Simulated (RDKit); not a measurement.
Geometry relaxation, with input and output: C$_{2}$H$_{3}$ClOSi

System: C$_{2}$H$_{3}$ClOSi.
Method: UFF (RDKit 2026.09.1).

The geometry comes from this level: GFN2-xTB.

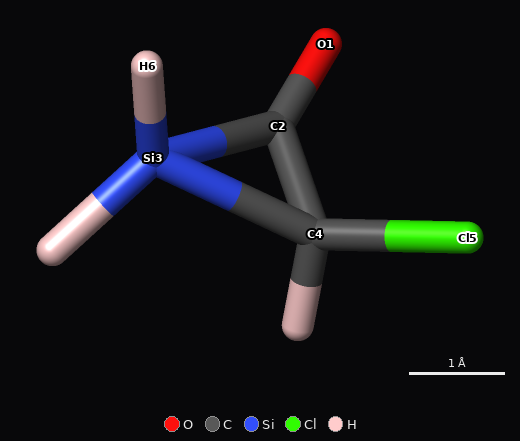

*The starting structure (stick view, seen at a tilt; atoms are numbered from 1 in the order of the input).*

### Input file (run.py)
```python
# UFF minimise with RDKit
import json
import numpy as np
from rdkit import Chem
from rdkit.Chem import AllChem

mol = Chem.MolFromMolFile("mol.sdf", removeHs=False)
symbols = [a.GetSymbol() for a in mol.GetAtoms()]
start = mol.GetConformer().GetPositions().copy()

ff = AllChem.UFFGetMoleculeForceField(mol)
e0 = ff.CalcEnergy()
print(f"start   E = {e0:.5f} kcal/mol")
path, flag, n = [], 1, 0
while flag and n < 2000:
    flag = ff.Minimize(maxIts=20, forceTol=0.0001)
    n += 20
    path.append((n, ff.CalcEnergy(), mol.GetConformer().GetPositions().tolist()))
    print(f"{n:5d}   E = {path[-1][1]:.5f} kcal/mol")
print("converged" if flag == 0 else "iteration limit reached")
final = mol.GetConformer().GetPositions()
for a, p in zip(symbols, final):
    print(f"{a:<2} {p[0]:11.5f} {p[1]:11.5f} {p[2]:11.5f}")
print(f"energy gained {e0 - path[-1][1]:.4f} kcal/mol")
json.dump(dict(symbols=symbols, start=start.tolist(), start_energy=e0, energy=path[-1][1], final=final.tolist(), path=path, success=flag == 0), open("results.json", "w"))
```

### File mol.sdf
```

     RDKit          3D

  8  8  0  0  0  0  0  0  0  0999 V2000
   -1.8471    1.0887    0.6305 O   0  0  0  0  0  0  0  0  0  0  0  0
   -0.9389    0.3410    0.4171 C   0  0  0  0  0  0  0  0  0  0  0  0
    0.9049    0.0316    0.7599 Si  0  0  0  0  0  4  0  0  0  0  0  0
   -0.3155   -0.3525   -0.7180 C   0  0  2  0  0  0  0  0  0  0  0  0
   -0.4945    0.2996   -2.3643 Cl  0  0  0  0  0  0  0  0  0  0  0  0
    1.7504    1.2076    0.7300 H   0  0  0  0  0  0  0  0  0  0  0  0
    1.4590   -1.1976    1.2888 H   0  0  0  0  0  0  0  0  0  0  0  0
   -0.5183   -1.4184   -0.7440 H   0  0  0  0  0  0  0  0  0  0  0  0
  2  1  2  0
  3  2  1  0
  4  3  1  0
  4  2  1  0
  5  4  1  0
  6  3  1  0
  7  3  1  0
  4  8  1  6
M  END
$$$$
```

Command:
```bash
python run.py
```

### The program's output
```
start   E = 181.48325 kcal/mol
   20   E = 118.89444 kcal/mol
   40   E = 118.82277 kcal/mol
   60   E = 118.82268 kcal/mol
converged
O     -1.90725     0.86850     0.91901
C     -0.92521     0.35565     0.40937
Si     0.98061    -0.10451     0.44469
C     -0.27981    -0.38653    -0.70587
Cl    -0.12655     0.61211    -2.16923
H      1.72716     1.16108     0.38420
H      1.16712    -1.07491     1.53339
H     -0.63607    -1.43139    -0.81556
energy gained 62.6606 kcal/mol
```

### Trajectory as extended XYZ (Å, eV, eV/Å), 3 frames, from step=20 to step=60
```
8
Properties=species:S:1:pos:R:3 step=20 energy=5.15575
O    -1.9219    0.8794    0.9037
C    -0.9385    0.3613    0.4086
Si    0.9681   -0.0877    0.4576
C    -0.2839   -0.3833   -0.6972
Cl   -0.1217    0.6072   -2.1608
H     1.7348    1.1634    0.3812
H     1.1899   -1.1044    1.5079
H    -0.6268   -1.4360   -0.8011
8
Properties=species:S:1:pos:R:3 step=40 energy=5.15264
O    -1.9072    0.8684    0.9191
C    -0.9251    0.3557    0.4094
Si    0.9807   -0.1043    0.4447
C    -0.2797   -0.3864   -0.7058
Cl   -0.1272    0.6123   -2.1692
H     1.7276    1.1610    0.3838
H     1.1659   -1.0751    1.5333
H    -0.6351   -1.4316   -0.8154
8
Properties=species:S:1:pos:R:3 step=60 energy=5.15264
O    -1.9072    0.8685    0.9190
C    -0.9252    0.3557    0.4094
Si    0.9806   -0.1045    0.4447
C    -0.2798   -0.3865   -0.7059
Cl   -0.1265    0.6121   -2.1692
H     1.7272    1.1611    0.3842
H     1.1671   -1.0749    1.5334
H    -0.6361   -1.4314   -0.8156
```

### Key numbers

```tsv
quantity	value
outcome	converged
total energy	0.189356 hartree
hardware	1 thread of Intel Xeon (Granite Rapids), 176 GiB of memory available, shared host
peak memory	0.07 GiB
```

Timing: the RDKit run behind this (8 atoms in its input) took 0.14 s (wall time) on one thread of Intel Xeon 6975P-C (Granite Rapids). The machine was shared with other jobs.
